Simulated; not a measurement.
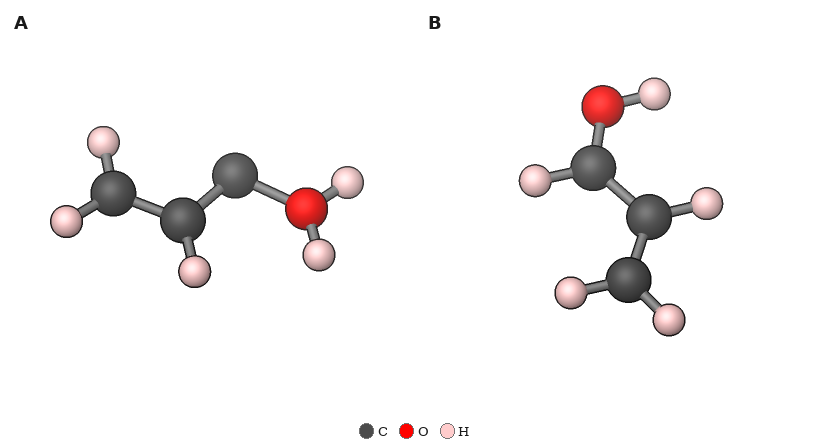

2 stationary structures of one formula. State: charge +1, singlet. Geometries: PBE0-D4/def2-TZVP. Electronic energies: RHF-CCSD(T) (frozen core)/def2-TZVPP, without zero-point energy. No frequency run is at hand to confirm each as a minimum. Each is one conformer, not always the lowest.

> Rank them by energy, lowest first.

B is lowest; A lies 3.269 eV above it.

Give E(B) − E(A) in eV at these levels too: PBE-D4/def2-TZVPP; r2SCAN-D4/def2-TZVPP; B3LYP-D4/def2-TZVPP; PBE0-D4/def2-TZVPP; PBE0-D4/def2-TZVP; RHF-CCSD(T) (frozen core)/def2-TZVPP; ωB97M-V/def2-TZVPP.

```json
{"level": "PBE-D4/def2-TZVPP", "E(B) − E(A) (eV)": "−3.356"}
{"level": "r2SCAN-D4/def2-TZVPP", "E(B) − E(A) (eV)": "−3.390"}
{"level": "B3LYP-D4/def2-TZVPP", "E(B) − E(A) (eV)": "−3.314"}
{"level": "PBE0-D4/def2-TZVPP", "E(B) − E(A) (eV)": "−3.370"}
{"level": "PBE0-D4/def2-TZVP", "E(B) − E(A) (eV)": "−3.392"}
{"level": "RHF-CCSD(T) (frozen core)/def2-TZVPP", "E(B) − E(A) (eV)": "−3.269"}
{"level": "ωB97M-V/def2-TZVPP", "E(B) − E(A) (eV)": "−3.209"}
```

Timing: 14 timed runs behind this (inputs of 9 atoms) needed 1.4 to 49 s of wall time each (median 2.9 s), on 2 threads of Arm Neoverse V2. Among them: PBE-D4/def2-TZVPP (2 runs), 1.4 to 1.5 s each; CCSD(T)/def2-TZVPP (2 runs), 45 to 49 s each. This isn't a like-for-like benchmark. The hosts were shared, so the times are rough. The program was a development build.
